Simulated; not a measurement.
## λ, α²F and ρ(T) of BaZnPd in the AlB2 type

The plan: relax BaZnPd in the AlB2 type, check its phonons, and, if the lattice is stable, compute its Eliashberg function and ρ(T).

Calculated with an electronic-structure code; DFT PBE, scalar-relativistic, plane waves, PAW; PAW set soft_1.

The structure was built from a prototype and need not be the compound's stable phase.

## Step 1: The starting structure

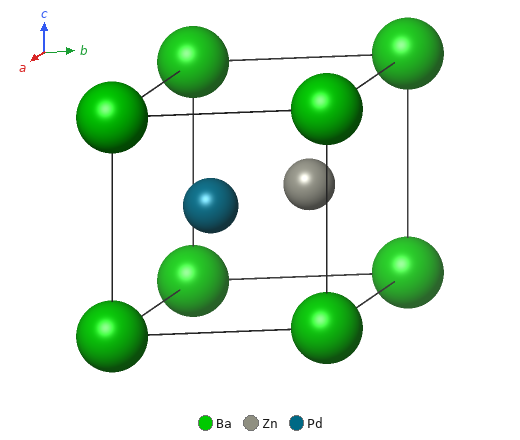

Start, viewed slightly off an axis; barium green, zinc grey, palladium blue. Some periodic images of atoms are drawn too.

## Step 2: Relaxing cell and atoms

The structure is brought to rest under this functional.

Contents of input.yaml:

```yaml
crystal:
  lattice:
    - [4.67809, 0.0, 0.0]
    - [-2.33905, 4.05135, 0.0]
    - [0.0, 0.0, 4.912]
  atoms:
    - { symbol: Ba, position: [0.0, 0.0, 0.0] }
    - { symbol: Zn, position: [0.33333333, 0.66666667, 0.5] }
    - { symbol: Pd, position: [0.66666667, 0.33333333, 0.5] }
kpoints:
  mp_grid: { grid: [9, 9, 6] }
hamiltonian:
  xc: pbe
  pseudopotentials: { kind: paw, paw: { folder: soft_1 } }
scf:
  occupations: { method: gaussian, width: 0.1 }
output:
  forces: true
  stress: true
  eigenvalues: true
relax:
  adjacent_minimum: "off"
  f_tol: 0.005
  max_steps: 80
  cell: { stress_tol: 0.05 }
```

Launch:

```console
dft run input.yaml --threads 4 --pin off --max-ram 12288MiB --backend cpu --events-out ev --progress --plain --runs-dir out
```

Numbers of over 12 decimals in the logs are rounded to 6 here.

The log of the run:

```text
Engine: dft, aarch64-unknown-linux-gnu
Pseudopotentials: kind: paw
Pseudopotential: Ba, paw, valence charge 10, recommended cutoff 420 eV (normal), soft_1/Ba.paw
Pseudopotential: Zn, paw, valence charge 12, recommended cutoff 420 eV (normal), soft_1/Zn.paw
Pseudopotential: Pd, paw, valence charge 18, recommended cutoff 420 eV (normal), soft_1/Pd.paw
Functional definition: PBE
  parameter kappa = 0.804
  parameter beta = 0.066725
  exchange = pbe_x(kappa = kappa, mu = beta*pi^2/3)
  correlation = pbe_c(beta = beta)
Crystal: 3 atoms, lattice volume = 93.095 Å³
Basis set: ecut = 420 eV, 1847 PW (Γ), exchange–correlation on 64×64×72 points (8 copies of the dense FFT grid, shifted against one another)
Bands: 24, of which v1, the nominal top of the filled ones, is band 20 counted from 1 (19 counted from 0)
Symmetry: 12 space group operations
Space group: P-6m2 (ITA 187), of the structure as read, at distance tolerance 4.5e-5 Å
k-points: 48 of 486 (time reversal used)
Non-local potential: Ba, projectors of the file, l = 0: 3, l = 1: 2, l = 2: 2, l = 3: 2
Non-local potential: Zn, projectors of the file, l = 0: 2, l = 1: 2, l = 2: 3, l = 3: 1
Non-local potential: Pd, projectors of the file, l = 0: 2, l = 1: 2, l = 2: 2, l = 3: 1
PAW form: soft (Blöchl's): semilocal exchange-correlation on the pseudo side does not see the compensation charge
PAW one-centre angular grid: Ba, 194 points (default); XC on 64 Gauss nodes
PAW one-centre angular grid: Zn, 590 points (default); XC on 64 Gauss nodes
PAW one-centre angular grid: Pd, 590 points (default); XC on 64 Gauss nodes
Initial density: superposition of atomic densities (chi_scale 0.1, normalization cell, long waves kept (reshape's long-wave potential 0.00 eV rms))
Initial wavefunctions: pseudopotential atomic-orbital guess
Functional: x = pbe(κ = 0.804, μ = 0.219515), c = pbe(β = 0.066725)
SCF iter   1: F=—  HF=-16263.859365 eV  |F-HF|=—  |Δ(HF+E_count)|=         —  Δρ=3.93e-1  dr2=3.15e2  ethr=3.10e-3  ⟨swp⟩=9.5  Hψ=6910  notcnv=0
preconditioner: auto → Kerker (q_TF=auto, 2.370 Å⁻¹)  [metal: Δε(μ)=0.012 eV  Ē_g=8.090 eV  σ=0.100 eV  W_gap=0.07  n_scr=20 (ndim 8)  ℏωp=21.1 eV  f_vac=0.000  D(μ)=4.71/eV (n_scr^D=52)]
SCF iter   2: F=—  HF=-16243.033342 eV  |F-HF|=—  |Δ(HF+E_count)|=    2.08e1  Δρ=3.05e-2  dr2=4.74e-1  ethr=3.10e-3  ⟨swp⟩=4.9  Hψ=3535  notcnv=0
SCF iter   3: F=—  HF=-16243.052180 eV  |F-HF|=—  |Δ(HF+E_count)|=   1.88e-2  Δρ=1.42e-2  dr2=1.77e-1  ethr=1.18e-3  ⟨swp⟩=2.1  Hψ=2686  notcnv=0  defer=1
SCF iter   4: F=—  HF=-16243.063037 eV  |F-HF|=—  |Δ(HF+E_count)|=   1.09e-2  Δρ=3.43e-3  dr2=2.73e-2  ethr=4.42e-4  ⟨swp⟩=2.4  Hψ=2456  notcnv=0  defer=2
SCF iter   5: F=—  HF=-16243.059070 eV  |F-HF|=—  |Δ(HF+E_count)|=   3.97e-3  Δρ=1.50e-3  dr2=5.73e-3  ethr=6.82e-5  ⟨swp⟩=1.9  Hψ=1313  notcnv=0  defer=2
SCF iter   6: F=—  HF=-16243.058707 eV  |F-HF|=—  |Δ(HF+E_count)|=   3.63e-4  Δρ=1.60e-3  dr2=2.05e-3  ethr=1.43e-5  ⟨swp⟩=2.0  Hψ=1678  notcnv=0  defer=2
SCF iter   7: F=—  HF=-16243.058028 eV  |F-HF|=—  |Δ(HF+E_count)|=   6.79e-4  Δρ=3.20e-4  dr2=1.94e-4  ethr=5.13e-6  ⟨swp⟩=2.0  Hψ=1494  notcnv=0  defer=2
SCF iter   8: F=—  HF=-16243.058034 eV  |F-HF|=—  |Δ(HF+E_count)|=   5.66e-6  Δρ=1.39e-4  dr2=1.69e-5  ethr=4.85e-7  ⟨swp⟩=2.2  Hψ=1922  notcnv=0  defer=3
SCF iter   9: F=—  HF=-16243.058044 eV  |F-HF|=—  |Δ(HF+E_count)|=   1.03e-5  Δρ=2.93e-5  dr2=1.99e-6  ethr=4.23e-8  ⟨swp⟩=2.0  Hψ=1880  notcnv=0  defer=2
SCF iter  10: F=—  HF=-16243.058044 eV  |F-HF|=—  |Δ(HF+E_count)|=   4.77e-8  Δρ=1.43e-5  dr2=3.87e-7  ethr=4.98e-9  ⟨swp⟩=2.8  Hψ=1737  notcnv=0  defer=2
SCF iter  11: F=-16243.058044 eV  HF=-16243.058044 eV  |F-HF|=8.20e-9  |Δ(HF+E_count)|=   1.84e-8  Δρ=4.71e-6  dr2=3.47e-8  ethr=2.50e-10  ⟨swp⟩=8.3  Hψ=5959  notcnv=0
SCF 1 converged in 11 iterations: F = -16243.058044 eV  dr2 = 3.47e-8
  greatest PAW one-centre occupation: 0.999 electrons in one spin orbital (limit 2), on the Pd atom at site 2 (counted from 0), in its partial waves of l = 0
relax step   1: F+E_penalty+E_count = -16243.05804404 eV  Δ(F+E_penalty+E_count) = +0.000e0 eV  max|allowed force component| = 2.332e-17 eV/Å  Δτ_max = 0.0000 Å  P = -4.196 GPa  Ω = 93.095 Å³  (11 SCF iters, dr2 threshold 1.00e-7 eV, accepted)
Crystal: 3 atoms, lattice volume = 83.723 Å³
Basis set: ecut = 420 eV, 1629 PW (Γ), exchange–correlation on 64×64×72 points (8 copies of the dense FFT grid, shifted against one another)
Initial density: handed on by an earlier stage of this run
Initial wavefunctions: those handed on with the density
iter 1 solved again at ethr=2.09e-3 eV; its pass at ethr=3.10e-3 eV (dr2=8.37e-1 eV) is discarded
SCF iter   1: F=—  HF=-16243.350536 eV  |F-HF|=—  |Δ(HF+E_count)|=         —  Δρ=2.23e-2  dr2=8.49e-1  ethr=2.09e-3  ⟨swp⟩=1.0  Hψ=6671  notcnv=0
preconditioner: auto → Kerker (q_TF=auto, 2.412 Å⁻¹)  [metal: Δε(μ)=0.030 eV  Ē_g=7.935 eV  σ=0.100 eV  W_gap=0.17  n_scr=20 (ndim 8)  ℏωp=22.2 eV  f_vac=0.000  D(μ)=2.03/eV (n_scr^D=20)]
SCF iter   2: F=—  HF=-16243.252851 eV  |F-HF|=—  |Δ(HF+E_count)|=   9.77e-2  Δρ=8.56e-3  dr2=1.64e-1  ethr=2.09e-3  ⟨swp⟩=1.9  Hψ=1307  notcnv=0
SCF iter   3: F=—  HF=-16243.227263 eV  |F-HF|=—  |Δ(HF+E_count)|=   2.56e-2  Δρ=2.72e-3  dr2=1.69e-2  ethr=4.11e-4  ⟨swp⟩=1.0  Hψ=1537  notcnv=0
SCF iter   4: F=—  HF=-16243.224904 eV  |F-HF|=—  |Δ(HF+E_count)|=   2.36e-3  Δρ=2.24e-3  dr2=2.65e-3  ethr=4.22e-5  ⟨swp⟩=2.0  Hψ=1729  notcnv=0
SCF iter   5: F=—  HF=-16243.223606 eV  |F-HF|=—  |Δ(HF+E_count)|=   1.30e-3  Δρ=5.62e-4  dr2=3.38e-4  ethr=6.62e-6  ⟨swp⟩=2.0  Hψ=1500  notcnv=0
SCF iter   6: F=—  HF=-16243.223556 eV  |F-HF|=—  |Δ(HF+E_count)|=   5.05e-5  Δρ=1.27e-4  dr2=2.63e-5  ethr=8.46e-7  ⟨swp⟩=2.1  Hψ=1770  notcnv=0
SCF iter   7: F=—  HF=-16243.223549 eV  |F-HF|=—  |Δ(HF+E_count)|=   7.04e-6  Δρ=5.00e-5  dr2=1.92e-6  ethr=6.58e-8  ⟨swp⟩=2.0  Hψ=1870  notcnv=0
SCF iter   8: F=-16243.223548 eV  HF=-16243.223549 eV  |F-HF|=1.04e-7  |Δ(HF+E_count)|=   1.37e-7  Δρ=1.17e-5  dr2=2.40e-7  ethr=7.50e-10  ⟨swp⟩=6.7  Hψ=5637  notcnv=0
SCF 2 converged in 8 iterations: F = -16243.223548 eV  dr2 = 2.40e-7
relax step   2: F+E_penalty+E_count = -16243.22354848 eV  Δ(F+E_penalty+E_count) = -1.655e-1 eV  max|allowed force component| = 8.327e-17 eV/Å  Δτ_max = 0.0000 Å  P = -0.988 GPa  Ω = 83.723 Å³  energy of the carried Pulay correction = +2.129e-3 eV  (8 SCF iters, dr2 threshold 3.00e-7 eV, accepted)
Crystal: 3 atoms, lattice volume = 80.928 Å³
Basis set: ecut = 420 eV, 1605 PW (Γ), exchange–correlation on 64×64×72 points (8 copies of the dense FFT grid, shifted against one another)
iter 1 solved again at ethr=1.77e-4 eV; its pass at ethr=3.10e-3 eV (dr2=7.08e-2 eV) is discarded
SCF iter   1: F=—  HF=-16243.244842 eV  |F-HF|=—  |Δ(HF+E_count)|=         —  Δρ=6.61e-3  dr2=7.08e-2  ethr=1.77e-4  ⟨swp⟩=1.0  Hψ=7150  notcnv=0
preconditioner: auto → Kerker (q_TF=auto, 2.426 Å⁻¹)  [metal: Δε(μ)=0.078 eV  Ē_g=8.128 eV  σ=0.100 eV  W_gap=0.41  n_scr=20 (ndim 8)  ℏωp=22.6 eV  f_vac=0.000  D(μ)=1.60/eV (n_scr^D=8)]
SCF iter   2: F=—  HF=-16243.234553 eV  |F-HF|=—  |Δ(HF+E_count)|=   1.03e-2  Δρ=3.22e-3  dr2=5.57e-3  ethr=1.77e-4  ⟨swp⟩=2.0  Hψ=1507  notcnv=0
SCF iter   3: F=—  HF=-16243.233584 eV  |F-HF|=—  |Δ(HF+E_count)|=   9.68e-4  Δρ=1.17e-3  dr2=1.85e-3  ethr=1.39e-5  ⟨swp⟩=2.0  Hψ=1807  notcnv=0
SCF iter   4: F=—  HF=-16243.233088 eV  |F-HF|=—  |Δ(HF+E_count)|=   4.96e-4  Δρ=3.57e-4  dr2=1.69e-4  ethr=4.62e-6  ⟨swp⟩=2.2  Hψ=1602  notcnv=0
SCF iter   5: F=—  HF=-16243.233049 eV  |F-HF|=—  |Δ(HF+E_count)|=   3.95e-5  Δρ=2.73e-4  dr2=3.91e-5  ethr=4.24e-7  ⟨swp⟩=2.0  Hψ=1782  notcnv=0
SCF iter   6: F=—  HF=-16243.233029 eV  |F-HF|=—  |Δ(HF+E_count)|=   1.95e-5  Δρ=6.20e-5  dr2=3.35e-6  ethr=9.77e-8  ⟨swp⟩=2.0  Hψ=1632  notcnv=0
SCF iter   7: F=-16243.233030 eV  HF=-16243.233030 eV  |F-HF|=2.10e-8  |Δ(HF+E_count)|=   2.83e-7  Δρ=1.32e-5  dr2=1.71e-7  ethr=7.50e-10  ⟨swp⟩=5.2  Hψ=6464  notcnv=0
SCF 3 converged in 7 iterations: F = -16243.233030 eV  dr2 = 1.71e-7
relax step   3: F+E_penalty+E_count = -16243.23302976 eV  Δ(F+E_penalty+E_count) = -9.481e-3 eV  max|allowed force component| = 2.564e-17 eV/Å  Δτ_max = 0.0000 Å  P = +0.327 GPa  Ω = 80.928 Å³  energy of the carried Pulay correction = +2.801e-3 eV  (7 SCF iters, dr2 threshold 3.00e-7 eV, accepted)
[...]
relax step   4: F+E_penalty+E_count = -16243.23362934 eV  Δ(F+E_penalty+E_count) = -5.996e-4 eV  max|allowed force component| = 7.401e-17 eV/Å  Δτ_max = 0.0000 Å  P = +0.016 GPa  Ω = 81.440 Å³  energy of the carried Pulay correction = +2.672e-3 eV  (6 SCF iters, dr2 threshold 3.00e-7 eV, accepted)
Basis set: ecut = 420 eV, 1605 PW (Γ), exchange–correlation on 64×64×64 points (8 copies of the dense FFT grid, shifted against one another)
Initial wavefunctions: pseudopotential atomic-orbital guess (no wavefunctions were taken with the density)
iter 1 solved again at ethr=2.39e-6 eV; its pass at ethr=3.10e-3 eV (dr2=9.58e-4 eV) is discarded
SCF iter   1: F=—  HF=-16243.230753 eV  |F-HF|=—  |Δ(HF+E_count)|=         —  Δρ=2.67e-4  dr2=1.73e-5  ethr=2.39e-6  ⟨swp⟩=2.6  Hψ=8158  notcnv=0
preconditioner: auto → Kerker (q_TF=auto, 2.423 Å⁻¹)  [metal: Δε(μ)=0.049 eV  Ē_g=8.172 eV  σ=0.100 eV  W_gap=0.26  n_scr=20 (ndim 8)  ℏωp=22.5 eV  f_vac=0.000  D(μ)=1.47/eV (n_scr^D=8)]
SCF iter   2: F=—  HF=-16243.230759 eV  |F-HF|=—  |Δ(HF+E_count)|=   6.55e-6  Δρ=3.34e-4  dr2=4.14e-5  ethr=4.32e-8  ⟨swp⟩=2.0  Hψ=1740  notcnv=0
SCF iter   3: F=—  HF=-16243.230765 eV  |F-HF|=—  |Δ(HF+E_count)|=   5.43e-6  Δρ=4.55e-5  dr2=8.17e-7  ethr=4.32e-8  ⟨swp⟩=2.0  Hψ=1490  notcnv=0
SCF iter   4: F=—  HF=-16243.230768 eV  |F-HF|=—  |Δ(HF+E_count)|=   2.85e-6  Δρ=2.14e-5  dr2=2.50e-7  ethr=2.04e-9  ⟨swp⟩=2.0  Hψ=1729  notcnv=0
SCF iter   5: F=—  HF=-16243.230768 eV  |F-HF|=—  |Δ(HF+E_count)|=   3.67e-7  Δρ=2.14e-5  dr2=3.47e-7  ethr=6.25e-10  ⟨swp⟩=2.2  Hψ=2111  notcnv=0
SCF iter   6: F=—  HF=-16243.230768 eV  |F-HF|=—  |Δ(HF+E_count)|=   2.11e-8  Δρ=3.19e-6  dr2=5.34e-9  ethr=6.25e-10  ⟨swp⟩=2.6  Hψ=1969  notcnv=0
SCF iter   7: F=—  HF=-16243.230768 eV  |F-HF|=—  |Δ(HF+E_count)|=   3.46e-9  Δρ=6.91e-7  dr2=8.73e-10  ethr=1.34e-11  ⟨swp⟩=2.0  Hψ=1491  notcnv=0
SCF iter   8: F=—  HF=-16243.230768 eV  |F-HF|=—  |Δ(HF+E_count)|=  4.73e-11  Δρ=2.35e-7  dr2=9.33e-11  ethr=2.18e-12  ⟨swp⟩=2.4  Hψ=1537  notcnv=0
SCF iter   9: F=-16243.230768 eV  HF=-16243.230768 eV  |F-HF|=9.09e-12  |Δ(HF+E_count)|=  7.28e-12  Δρ=9.37e-8  dr2=1.14e-11  ethr=1.00e-12  ⟨swp⟩=5.9  Hψ=5215  notcnv=0
SCF 5 converged in 9 iterations: F = -16243.230768 eV  dr2 = 1.14e-11
relax step   5: F+E_penalty+E_count = -16243.23076809 eV  Δ(F+E_penalty+E_count) = +2.861e-3 eV  max|allowed force component| = 8.018e-17 eV/Å  Δτ_max = 0.0000 Å  P = +0.018 GPa  Ω = 81.440 Å³  stress off target by 3.44e-2 GPa  SCF on the basis re-selected at this cell (its energy is not comparable with the rows above)  (9 SCF iters)
basis re-selected at this cell: Δ(F+E_penalty+E_count) = +2.861e-3 eV, ΔP = +0.002 GPa vs the last step (what re-selecting the basis moved, of the pressure what is left beyond the Pulay correction that the steps carried, after the strain that the cell walked since its last selection, with what the two solves' SCF thresholds leave and, on support functions, any second-order correction that the steps lacked; it is no measure of the basis error at this ecutwfc). The dense FFT grid was sized anew with the basis: this SCF ran on 32×32×32 points, the steps before it on 32×32×36, so part of this shift can come from that change (see relax.cell in the input reference). [rest of the remark cut]
SCF converged after 9 iterations
Free energy (F): -16243.230768 eV
Harris-Foulkes:  -16243.230768 eV  (|F-HF|=9.09e-12)
Internal energy: -16243.223393 eV  (E = F + TS)
E sigma→0 (E₀):  -16243.227081 eV
Entropy (-TS):   -0.007375 eV (-2.458 meV/atom)
Fermi energy:    10.135185 eV
--- Per-component energies (eV) ---
  E_band       = -305.879651
  E_kinetic    = 758.120333
  E_local      = -5559.420889  (includes V_loc(G=0)·N_el)
  E_nonlocal   = 1280.125945
  E_hartree    = 2228.201217
  E_xc         = -414.660241
  E_vxc        = -353.506531  (∫ρ·V_xc dr)
  E_paw        = -10902.974473  (= ΣΔE_a)
  E_vpaw       = -887.601161  (= ΣTr[D̂ρ^β])
  E_aug_tail   = -0.000024  (compensation charges beyond the density's cutoff)
  E_ewald      = -3632.615262
  E_smearing   = -0.007375  (= −TS)
  E_closure    = -0.000000  (closes the sum)
  Σ components = -16243.230768   (vs F -16243.230768, Δ=0.00e0)
--- Forces (eV/Å), atoms counted from 1 ---
  atom   1  Ba    -0.00000000    -0.00000000    -0.00000000
  atom   2  Zn     0.00000000     0.00000000     0.00000000
  atom   3  Pd     0.00000000     0.00000000    -0.00000000
  max |Σ_I F_I| component: 1.85e-16 eV/Å
--- Stress (GPa, compression-positive) ---
        0.034370       0.000000      -0.000000
        0.000000       0.034370       0.000000
       -0.000000       0.000000      -0.016022
  P = ⅓ Tr σ = 0.0176 GPa (0.176 kbar)
--- Band table (eV; the first three rows and the last of 48) ---
  k-point 0: bands = [... 16 lower, 7.2791, 7.6881, 7.6881, 11.4564, 11.5327, 11.5327, 12.1384, 14.1255]
  k-point 1: bands = [... 16 lower, 7.3668, 7.6846, 7.6846, 10.5729, 11.7599, 11.7599, 12.5681, 14.1561]
  k-point 2: bands = [... 16 lower, 7.6037, 7.6479, 7.6479, 9.1621, 12.4055, 12.4055, 13.5817, 13.6779]
  k-point 47: bands = [... 16 lower, 7.6244, 7.8630, 8.1348, 8.3771, 10.6137, 10.9320, 11.1895, 14.8032]
--- Relaxed structure (4 steps of the walk, 4 accepted, 1 SCFs on fresh bases) ---
  F+E_penalty+E_count = -16243.23076809 eV   max|allowed force component| = 8.018e-17 eV/Å   (the final SCF, on the basis selected at the relaxed cell)
  cell:  # Å, volume = 81.4397 Å³
    - [4.527046, 2.793543647505982e-6, 0]
    - [-2.263526, 3.920536, 7.356813115187878e-18]
    - [0, 8.919669288324142e-18, 4.588552]
  atoms:
    - { symbol: Ba, position: [0, 0, 0] }
    - { symbol: Zn, position: [0.333333, 0.666667, 0.5] }
    - { symbol: Pd, position: [0.666667, 0.333333, 0.5] }
```

Run time: 20 s. Hardware: 4 threads of Arm Neoverse V1, shared host; peak memory 0.46 GiB.

Relaxation path:

| step | energy less that of the first step (eV) | largest force component (eV/Å) | pressure (GPa) | volume (Å³) |
| --- | --- | --- | --- | --- |
| 1 | 0.0000 | 0.0000 | -4.20 | 93.10 |
| 2 | -0.1655 | 0.0000 | -0.99 | 83.72 |
| 3 | -0.1750 | 0.0000 | 0.33 | 80.93 |
| 4 | -0.1756 | 0.0000 | 0.02 | 81.44 |
| 5* | -0.1727 | 0.0000 | 0.02 | 81.44 |

Relaxation steps marked * repeat the geometry before them on a plane-wave basis chosen anew for their cell, so energy and pressure can jump there.

The run keeps the 12 symmetry operations that it works with, so distortions that break them were not tested.

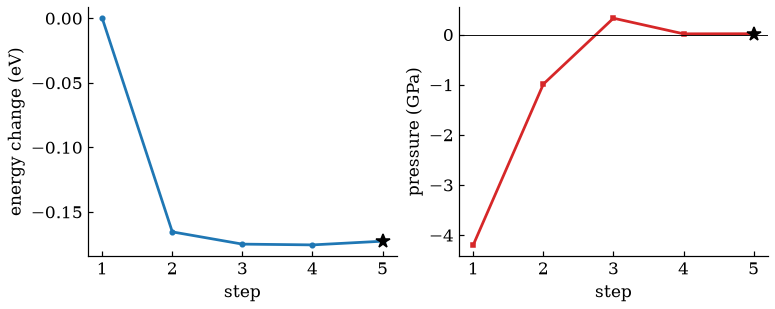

Energy and pressure along the relaxation. Stars mark steps on a basis chosen anew.

| conventional cell, symmetrised | before | after | change |
| --- | --- | --- | --- |
| a (Å) | 4.678 | 4.527 | -3.2 % |
| b (Å) | 4.678 | 4.527 | -3.2 % |
| c (Å) | 4.912 | 4.589 | -6.6 % |
| volume (Å³/atom) | 31.03 | 27.15 | -12.5 % |

The relaxed structure:

```xyz
3
Lattice="4.5270 0.0000 0.0000 -2.2635 3.9205 0.0000 0.0000 0.0000 4.5886" Properties=species:S:1:pos:R:3 pbc="T T T"
Ba    0.0000    0.0000    0.0000
Zn    0.0000    2.6137    2.2943
Pd    2.2635    1.3068    2.2943
```

Numbers from this step:

* pressure: 0.01757 GPa
* volume per atom: 27.15 Å³/atom
* metallic on mesh: yes
* gap on the k-mesh: 0 eV

The largest force is now zero by symmetry and the largest stress component 0.034 GPa.

## Step 3: Relaxation

The relaxation is repeated from the new cell as a check.

input.yaml, the sections that differ from step 2:

```yaml
crystal:
  lattice:
    - [4.5270463068, 2.7935e-06, 0.0]
    - [-2.2635255727, 3.920535709, 0.0]
    - [0.0, 0.0, 4.5885516857]
  atoms:
    - { symbol: Ba, position: [0.0, 0.0, 0.0] }
    - { symbol: Zn, position: [0.3333333333, 0.6666666667, 0.5] }
    - { symbol: Pd, position: [0.6666666667, 0.3333333333, 0.5] }
# kpoints, hamiltonian, scf, output, relax: as in step 2
```

The log of the run:

```text
[the first part of the log is left out]
  E_vxc        = -353.506525  (∫ρ·V_xc dr)
  E_paw        = -10902.974511  (= ΣΔE_a)
  E_vpaw       = -887.601257  (= ΣTr[D̂ρ^β])
  E_aug_tail   = -0.000024  (compensation charges beyond the density's cutoff)
  E_ewald      = -3632.615262
  E_smearing   = -0.007375  (= −TS)
  E_closure    = -0.000000  (closes the sum)
  Σ components = -16243.230768   (vs F -16243.230768, Δ=0.00e0)
[...]
--- Stress (GPa, compression-positive) ---
        0.034371      -0.000000      -0.000000
       -0.000000       0.034371      -0.000000
       -0.000000      -0.000000      -0.016026
  P = ⅓ Tr σ = 0.0176 GPa (0.176 kbar)
--- Band table (eV; the first three rows and the last of 48) ---
[...]
--- Relaxed structure (1 steps of the walk, 1 accepted, 1 SCFs on fresh bases) ---
[...]
cell:  # Å, volume = 81.4397 Å³
    - [4.527046, 2.7935335062280524e-6, 0.0]
    - [-2.263526, 3.920536, 0.0]
    - [0.0, 0.0, 4.5885516857]
  atoms:
    - { symbol: Ba, position: [0.0, 0.0, 0.0] }
    - { symbol: Zn, position: [0.333333, 0.666667, 0.500000] }
    - { symbol: Pd, position: [0.666667, 0.333333, 0.500000] }
```

Wall time 8.1 s (4 threads); peak memory 0.43 GiB; 31 s of CPU time.

Little changed from the start: no atom moved by 0.005 Å and no cell edge by 0.1 %.

The largest force is now zero by symmetry and the largest stress component 0.034 GPa.

## Step 4: Relaxing tightly for phonons

No force is left; the cell is relaxed once more with another smearing and tight thresholds.

input.yaml, as its differences from that of step 3:

```diff
@@ -15,3 +15,3 @@
 scf:
-  occupations: { method: gaussian, width: 0.1 }
+  occupations: { method: methfessel_paxton, width: 0.2 }
 output:
@@ -22,4 +22,4 @@
   adjacent_minimum: "off"
-  f_tol: 0.005
-  max_steps: 80
-  cell: { stress_tol: 0.05 }
+  f_tol: 0.001
+  max_steps: 60
+  cell: { stress_tol: 0.01 }
```

The log of the run:

```text
[the first part of the log is left out]
  E_vxc        = -353.500522  (∫ρ·V_xc dr)
  E_paw        = -10902.983002  (= ΣΔE_a)
  E_vpaw       = -887.616857  (= ΣTr[D̂ρ^β])
  E_aug_tail   = -0.000025  (compensation charges beyond the density's cutoff)
  E_ewald      = -3633.322576
  E_smearing   = -0.000791  (= −TS)
  E_closure    = 0.000000  (closes the sum)
  Σ components = -16243.227651   (vs F -16243.227651, Δ=0.00e0)
[...]
--- Stress (GPa, compression-positive) ---
       -0.000138      -0.000000      -0.000000
       -0.000000      -0.000138      -0.000000
       -0.000000      -0.000000       0.000042
  P = ⅓ Tr σ = -0.0001 GPa (-0.001 kbar)
--- Band table (eV; the first three rows and the last of 48) ---
[...]
--- Relaxed structure (3 steps of the walk, 3 accepted, 1 SCFs on fresh bases) ---
[...]
cell:  # Å, volume = 81.4499 Å³
    - [4.529405, 2.794988923187396e-6, 0]
    - [-2.264705, 3.922578, 0]
    - [0, 0, 4.584347]
  atoms:
    - { symbol: Ba, position: [0, 0, 0] }
    - { symbol: Zn, position: [0.333333, 0.666667, 0.5] }
    - { symbol: Pd, position: [0.666667, 0.333333, 0.5] }
```

Run time: 13 s. Hardware: 4 threads; peak memory 0.43 GiB.

Little changed from the start: no atom moved by 0.005 Å and no cell edge by 0.1 %.

Numbers from this step:

| Property | Result |
| --- | --- |
| pressure | -7.78e-5 GPa |

The largest force is now zero by symmetry and the largest stress component 1.4e-4 GPa, small enough for phonons.

(Part 1 of 3 ends here.)

[Logs are printed without paths, hosts, clocks, repeated set-up lines and the standing remarks that a program may print on its own settings, such as how far it seeks lower states.]

[Hosts, paths, dates, database ids (printed as entryN), source tags and the programs' standing remarks are cut or masked in the printed files.]
